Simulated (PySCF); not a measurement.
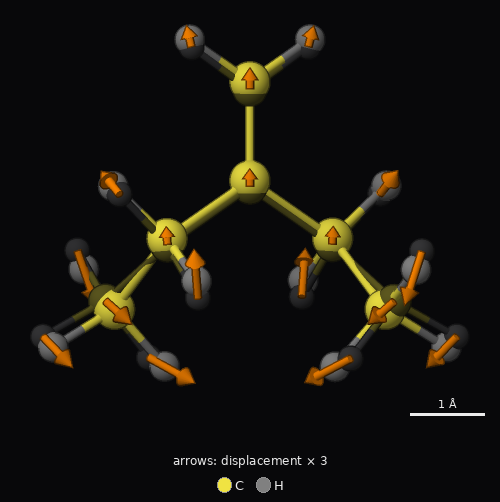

A relaxation of C$_{6}$H$_{12}$. The starting structure is drawn faded, the final one solid; orange arrows show the displacements, 3 times their true length. The two geometries are superimposed by the best rigid fit.

A ball-and-stick model, seen at a tilt.

The start comes from GFN2-xTB.

The calculation used PBE0-D3(BJ)/def2-SVP geometry optimisation, gas phase in PySCF 2.14.0, density-fitted response routines. 

> Describe the change and its energy.

The largest move after the best rigid fit is that of an H atom, 0.30 Å. Largest moves by element: H 0.30 Å, C 0.18 Å. Some distances before and after: C–H 1.077 → 1.094 Å, C–C 1.324 → 1.338 Å, C–H 1.092 → 1.105 Å, C–C 1.529 → 1.525 Å. After 8 geometry steps the energy has fallen by 6.12 kJ/mol. The largest force component goes from 0.59 to 0.012 eV/Å. The forces were under the threshold at step 2 (counted from 0), but the run went on from there.

Time and hardware: the PBE0-D3(BJ)/def2-SVP geometry optimisation behind this (18 atoms in its input) took 1.7 min (wall time) on one thread (processor not recorded).
